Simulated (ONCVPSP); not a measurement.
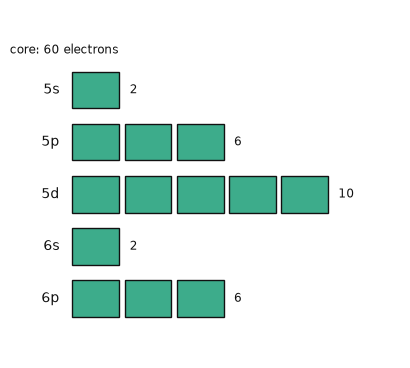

The valence shells of the reference configuration: a box for each of the 2l + 1 orbitals, shaded by the share of the shell that is filled, with the electron count at the right.

**Rn: pseudopotential generation (part 1 of 2)**

System: radon (Rn, Z = 86), core [Kr] 4d10 4f14, reference valence 5s2 5p6 5d10 6s2 6p6, valence charge 26.
Method: ONCV potential, PBEsol, fully relativistic, made with ONCVPSP 4.0.1.

**Key numbers**

- outcome: generated, with a ghost state
- cutoffs needed: 47 Ha and 57 Ha (the cutoffs at which the residual kinetic energy of the hardest occupied pseudo-wave falls to 1 and 0.1 mHa per electron)
- ghost test: GHOST(-) flagged for d3/2 at -1418.9 eV; no localised positive-energy state flagged (flags above 300 eV left out)
- largest excitation error: -2.3 meV (all-electron minus pseudo) for 5s2 5p6 5d10 6s2 6p3, out of 4 test configurations
- range over which the phases arctan(r R′/R) at the test radius agree within 0.05 rad (a looser test near the poles than one of phase shifts): s: over the whole range computed; p3/2: over the whole range computed; p1/2: over the whole range computed; d5/2: over the whole range computed; d3/2: over the whole range computed; f7/2: not judged, local potential alone; f5/2: not judged, local potential alone
- hardware: 1 CPU thread, shared host
- wall time: 7 s

**Remarks**

The potential has a bound ghost state, so it can't be used as it stands.

**Input**
```
# ATOM AND REFERENCE CONFIGURATION
# atsym  z   nc   nv     iexc    psfile
  Rn 86.00   10    5  -116133      upf
#
#   n    l    f
    1    0    2.00
    2    0    2.00
    2    1    6.00
    3    0    2.00
    3    1    6.00
    3    2   10.00
    4    0    2.00
    4    1    6.00
    4    2   10.00
    4    3   14.00
    5    0    2.00
    5    1    6.00
    5    2   10.00
    6    0    2.00
    6    1    6.00
#
# PSEUDOPOTENTIAL AND OPTIMIZATION
# lmax
    2
#
#   l,   rc,      ep,       ncon, nbas, qcut
    0    1.15    0.00    4    8   10.80
    1    1.60    0.00    4    7    7.30
    2    1.65    0.00    4    8    7.50
#
# LOCAL POTENTIAL
# lloc, lpopt,  rc(5),   dvloc0
    4    5    1.10    6.00
#
# VANDERBILT-KLEINMAN-BYLANDER PROJECTORs
# l, nproj, debl
    0    2    1.30
    1    2    2.40
    2    2    3.30
#
# MODEL CORE CHARGE
# icmod, fcfact, rcfact
    0    0.00    0.00
#
# LOG DERIVATIVE ANALYSIS
# epsh1, epsh2, depsh
   -9.00    5.00    0.04
#
# OUTPUT GRID
# rlmax, drl
    6.00    0.01
#
# TEST CONFIGURATIONS
# ncnf
    4
# nvcnf
#   n    l    f
    5
    5    0    2.00
    5    1    6.00
    5    2   10.00
    6    0    2.00
    6    1    5.00
#
    5
    5    0    2.00
    5    1    6.00
    5    2   10.00
    6    0    2.00
    6    1    4.00
#
    5
    5    0    2.00
    5    1    6.00
    5    2   10.00
    6    0    2.00
    6    1    3.00
#
    5
    5    0    2.00
    5    1    6.00
    5    2   10.00
    6    0    1.00
    6    1    6.00
#
```

Launched with:
```bash
oncvpspr.x < Rn.dat > Rn.out
```

**Log (extracts)**
```
ONCVPSP  (Optimized Norm-Conservinng Vanderbilt PSeudopotential)
relativistic version 4.0.1

#   n    l    f        energy (Ha)
    1    0    2.00    -3.6169655D+03
    2    0    2.00    -6.5797778D+02
    2    1    6.00    -5.3186998D+02    -6.3294037D+02
    3    0    2.00    -1.6132412D+02
    3    1    6.00    -1.2713903D+02    -1.4999764D+02
    3    2   10.00    -1.0402151D+02    -1.0880642D+02
    4    0    2.00    -3.8433557D+01
    4    1    6.00    -2.7700025D+01    -3.3449349D+01
    4    2   10.00    -1.8579960D+01    -1.9650631D+01
    4    3   14.00    -7.8103502D+00    -8.0691011D+00
    5    0    2.00    -7.3756798D+00
    5    1    6.00    -4.3650565D+00    -5.5699983D+00
    5    2   10.00    -1.6217776D+00    -1.7843984D+00
    6    0    2.00    -8.0005639D-01
    6    1    6.00    -2.5008962D-01    -3.8166171D-01

Reference configufation results
  iterations    24
  all-electron total energy (Ha)   -2.36152459D+04

Begin loop to  construct optimized pseudo wave functions
and semi-local pseudopoentials for all angular momenta

Calculating optimized projector #   1

 for l=   0

    Fraction of norm inside rc  0.930590
    Optimizing pswf for qcut=  10.79 a_B^-1,  ecut=  58.23 Ha
    Residual kinetic energy error=  1.27D-05 Ha

    Energy error per electron        Cutoff
         Ha          eV             Ha
         0.01000     0.27211       38.99
         0.00100     0.02721       46.79
         0.00010     0.00272       52.79
         0.00001     0.00027       60.55

Calculating optimized projector #   2

 for l=   0

    Fraction of norm inside rc  0.090686
    Optimizing pswf for qcut=  10.79 a_B^-1,  ecut=  58.23 Ha
    Residual kinetic energy error=  2.09D-05 Ha

    Energy error per electron        Cutoff
         Ha          eV             Ha
         0.01000     0.27211       37.42
         0.00100     0.02721       46.60
         0.00010     0.00272       53.60
         0.00001     0.00027       71.43

Calculating optimized projector #   1

 for l=   1

    Fraction of norm inside rc  0.979311
    Optimizing pswf for qcut=   7.30 a_B^-1,  ecut=  26.61 Ha
    Residual kinetic energy error=  1.74D-05 Ha

    Energy error per electron        Cutoff
         Ha          eV             Ha
         0.01000     0.27211       17.43
         0.00100     0.02721       21.33
         0.00010     0.00272       24.44
         0.00001     0.00027       28.09

Calculating optimized projector #   2

 for l=   1

    Fraction of norm inside rc  0.111956
    Optimizing pswf for qcut=   7.30 a_B^-1,  ecut=  26.61 Ha
    Residual kinetic energy error=  2.56D-05 Ha

    Energy error per electron        Cutoff
         Ha          eV             Ha
         0.01000     0.27211       14.52
         0.00100     0.02721       18.69
         0.00010     0.00272       22.18
         0.00001     0.00027       61.74

Calculating optimized projector #   1

 for l=   1

    Fraction of norm inside rc  0.991759
    Optimizing pswf for qcut=   7.30 a_B^-1,  ecut=  26.61 Ha
    Residual kinetic energy error=  1.83D-04 Ha

    Energy error per electron        Cutoff
         Ha          eV             Ha
         0.01000     0.27211       20.01
         0.00100     0.02721       23.83
         0.00010     0.00272       32.65
         0.00001     0.00027       58.40

Calculating optimized projector #   2

 for l=   1

    Fraction of norm inside rc  0.200219
    Optimizing pswf for qcut=   7.30 a_B^-1,  ecut=  26.61 Ha
    Residual kinetic energy error=  9.41D-05 Ha

    Energy error per electron        Cutoff
         Ha          eV             Ha
         0.01000     0.27211       18.45
         0.00100     0.02721       22.78
         0.00010     0.00272       26.66
         0.00001     0.00027       39.31

   Wellstate for l =  2  n =  7 kap= -3
     eigenvalue =   1.6782
     asymptotic potential =   2.1782
     half-point radius =  3.8042

Calculating optimized projector #   1

 for l=   2

    Fraction of norm inside rc  0.909511
    Optimizing pswf for qcut=   7.51 a_B^-1,  ecut=  28.21 Ha
    Residual kinetic energy error=  3.12D-04 Ha

    Energy error per electron        Cutoff
         Ha          eV             Ha
         0.01000     0.27211       21.94
         0.00100     0.02721       26.16
         0.00010     0.00272       50.11
         0.00001     0.00027       87.42

Calculating optimized projector #   2

 for l=   2

    Fraction of norm inside rc  0.083930
    Optimizing pswf for qcut=   7.51 a_B^-1,  ecut=  28.21 Ha
    Residual kinetic energy error=  2.81D-04 Ha

    Energy error per electron        Cutoff
         Ha          eV             Ha
         0.01000     0.27211       20.64
         0.00100     0.02721       25.75
         0.00010     0.00272       31.65
         0.00001     0.00027       71.14

   Wellstate for l =  2  n =  7 kap=  2
     eigenvalue =   1.5156

Calculating optimized projector #   1

 for l=   2

    Fraction of norm inside rc  0.925023
    Optimizing pswf for qcut=   7.51 a_B^-1,  ecut=  28.21 Ha
    Residual kinetic energy error=  4.39D-04 Ha

    Energy error per electron        Cutoff
         Ha          eV             Ha
         0.01000     0.27211       22.45
         0.00100     0.02721       26.72
         0.00010     0.00272       57.29
         0.00001     0.00027       89.62

Calculating optimized projector #   2

 for l=   2

    Fraction of norm inside rc  0.089543
    Optimizing pswf for qcut=   7.51 a_B^-1,  ecut=  28.21 Ha
    Residual kinetic energy error=  4.31D-04 Ha

    Energy error per electron        Cutoff
         Ha          eV             Ha
         0.01000     0.27211       21.42
         0.00100     0.02721       26.50
         0.00010     0.00272       39.72
         0.00001     0.00027       93.97

Construct Vanderbilt / Kleinmman-Bylander projectors

B matrix Hermiticity error, ll=  0  kap= -1
   1   2    2.3858D-03

  Orthonormal projector coefficients  2.3572E+01 -9.7734E-01

B matrix Hermiticity error, ll=  1  kap= -2
   1   2    8.7572D-04

  Orthonormal projector coefficients  5.6683E+00  8.5396E-01

B matrix Hermiticity error, ll=  1  kap=  1
   1   2    1.4024D-03

  Orthonormal projector coefficients  4.6253E+00 -6.6694E-01

B matrix Hermiticity error, ll=  2  kap= -3
   1   2   -5.5452D-04

  Orthonormal projector coefficients  7.5418E+00 -9.2382E-01

B matrix Hermiticity error, ll=  2  kap=  2
   1   2   -5.9582D-04

  Orthonormal projector coefficients -7.2589E+01 -8.2464E-01

 Orthonormal scalar projector coefficients, l =  1
  5.2018E+00  5.4106E-01 -1.2493E-01  4.9706E-02

 Orthonormal spin-orbit projector coefficients, l =  1
  1.6501E+00 -6.8812E-01  6.5303E-01  9.4286E-02

 Orthonormal scalar projector coefficients, l =  2
 -2.5009E+01 -7.3570E-01  3.5348E-01 -3.8330E-03

 Orthonormal spin-orbit projector coefficients, l =  2
  3.1795E+01  1.8024E-01  6.6195E-02 -2.9205E-02

Pseudoatom total energy -289.571959

Diagnostic tests using Vanderbilt-Kleinman-Bylander pseudopotentials
  relativistic with J = L +/- 1/2 projectors

   l  kap   rcore       rmatch      e in        delta e    norm test   slope test

   0  -1   1.1528007   1.1878023  -7.3756798  -0.0000200   1.0004931   1.0004812
   0  -1   1.1528007   1.1878023  -0.8000564   0.0000414   1.0001164   1.0001062

   1  -2   1.6019287   1.6505667  -4.3650565   0.0000139   1.0002698   1.0002552
   1   1   1.6019287   1.6505667  -5.5699983   0.0000046   1.0004566   1.0004169
   1  -2   1.6019287   1.6505667  -0.2500896   0.0000066   1.0000650   1.0000373
   1   1   1.6019287   1.6505667  -0.3816617   0.0000162   1.0000544   1.0000596

   2  -3   1.6505667   1.7006815  -1.6217776  -0.0000117   1.0001469   1.0001694
   2   2   1.6505667   1.7006815  -1.7843984   0.0000324   0.9997856   0.9997989
   2  -3   1.6505667   1.7006815   1.6782224   0.0000412   1.0003737   1.0003737
   2   2   1.6505667   1.7006815   1.6550913   0.0000682   1.0004887   1.0004887

Diagnostic tests using Vanderbilt-Kleinman-Bylander pseudopotentials
  relativistic with scalar and spin-orbit non-local projectors

   l  kap   rcore       rmatch      e in        delta e    norm test   slope test

   0  -1   1.1528007   1.1878023  -7.3756798  -0.0000200   1.0004931   1.0004812
   0  -1   1.1528007   1.1878023  -0.8000564   0.0000414   1.0001164   1.0001062

   1  -2   1.6019287   1.6505667  -4.3650565   0.0000139   1.0002698   1.0002552
   1   1   1.6019287   1.6505667  -5.5699983   0.0000046   1.0004566   1.0004169
   1  -2   1.6019287   1.6505667  -0.2500896   0.0000066   1.0000650   1.0000373
   1   1   1.6019287   1.6505667  -0.3816617   0.0000162   1.0000544   1.0000596

   2  -3   1.6505667   1.7006815  -1.6217776   0.0011094   1.0001720   1.0006463
   2   2   1.6505667   1.7006815  -1.7843984   0.0002061   0.9994986   0.9995742
   2  -3   1.6505667   1.7006815   1.6782224   0.0003274   1.0003222   1.0003222
   2   2   1.6505667   1.7006815   1.6550913  -0.0003957   1.0006436   1.0006436

Ghost test for J = L + 1/2

 Testing for bound ghosts
   n   l    E NL Schr. Eq   E Basis Diag.   E Cutoff

   1   0       -7.375700       -7.375699    199.04
   2   0       -0.800015       -0.747681    199.04

   2   1       -4.365043       -4.365035     88.27
   3   1       -0.250083       -0.220256     88.27

   3   2       -1.621789       -1.621781    127.19

 Testing for highly-localized positive-energy ghosts
       l    <radius>/rc     E Basis Diag.   E Cutoff

       0        0.722642       24.254887    199.04  WARNING - GHOST(+)

Ghost test for J = L - 1/2

 Testing for bound ghosts
   n   l    E NL Schr. Eq   E Basis Diag.   E Cutoff

   1   0       -7.375700       -7.375699    199.04
   2   0       -0.800015       -0.747681    199.04

   2   1       -5.569994       -5.569979     88.27
   3   1       -0.381646       -0.368637     88.27

       2                      -52.142149    127.19  WARNING - GHOST(-)
   3   2       -1.784366       -1.784359    127.19

 Testing for highly-localized positive-energy ghosts
       l    <radius>/rc     E Basis Diag.   E Cutoff

       0        0.722642       24.254887    199.04  WARNING - GHOST(+)

Test configuration 0

   n   l kap    f        eae           eps        diff
   1   0  -1  2.0000-3616.96551184
   2   0  -1  2.0000 -657.97778395
   2   1  -2  4.0000 -531.86998302
   2   1   1  2.0000 -632.94037411
   3   0  -1  2.0000 -161.32412100
   3   1  -2  4.0000 -127.13902707
   3   1   1  2.0000 -149.99763704
   3   2  -3  6.0000 -104.02150612
   3   2   2  4.0000 -108.80641860
   4   0  -1  2.0000  -38.43355733
   4   1  -2  4.0000  -27.70002509
   4   1   1  2.0000  -33.44934882
   4   2  -3  6.0000  -18.57996026
   4   2   2  4.0000  -19.65063065
   4   3  -4  8.0000   -7.81035016
   4   3   3  6.0000   -8.06910109
   5   0  -1  2.0000   -7.37567977   -7.37569973   -2.00E-05
   5   1  -2  4.0000   -4.36505652   -4.36504261    1.39E-05
   5   1   1  2.0000   -5.56999828   -5.56999368    4.60E-06
   5   2  -3  6.0000   -1.62177761   -1.62178932   -1.17E-05
   5   2   2  4.0000   -1.78439841   -1.78436602    3.24E-05
   6   0  -1  2.0000   -0.80005639   -0.80001499    4.14E-05
   6   1  -2  4.0000   -0.25008962   -0.25008298    6.64E-06
   6   1   1  2.0000   -0.38166171   -0.38164551    1.62E-05

    Total energies and differences
      AE_ref= -2.36152459E+04  AE_tst= -2.36152459E+04  dif=  0.00E+00
      PS_ref= -2.89571959E+02  PS_tst= -2.89571959E+02  dif= -5.12E-13
      PSP excitation error=  5.12E-13

Test configuration 1

   n   l kap    f        eae           eps        diff
   1   0  -1  2.0000-3617.31653161
   2   0  -1  2.0000 -658.32742316
   2   1  -2  4.0000 -532.21966325
   2   1   1  2.0000 -633.29024832
   3   0  -1  2.0000 -161.67320097
   3   1  -2  4.0000 -127.48809266
   3   1   1  2.0000 -150.34676533
   3   2  -3  6.0000 -104.37056426
   3   2   2  4.0000 -109.15549521
   4   0  -1  2.0000  -38.78222097
   4   1  -2  4.0000  -28.04861090
   4   1   1  2.0000  -33.79801465
   4   2  -3  6.0000  -18.92849110
   4   2   2  4.0000  -19.99918987
   4   3  -4  8.0000   -8.15882164
   4   3   3  6.0000   -8.41758764
   5   0  -1  2.0000   -7.72296408   -7.72332759   -3.64E-04
   5   1  -2  4.0000   -4.71184186   -4.71212226   -2.80E-04
   5   1   1  2.0000   -5.91713038   -5.91748825   -3.58E-04
   5   2  -3  6.0000   -1.96685622   -1.96683205    2.42E-05
   5   2   2  4.0000   -2.12984514   -2.12978187    6.33E-05
   6   0  -1  2.0000   -1.12744794   -1.12740520    4.27E-05
   6   1  -2  3.3333   -0.54789596   -0.54789781   -1.85E-06
   6   1   1  1.6667   -0.69448945   -0.69448083    8.62E-06
```

(Continued in part 2.)
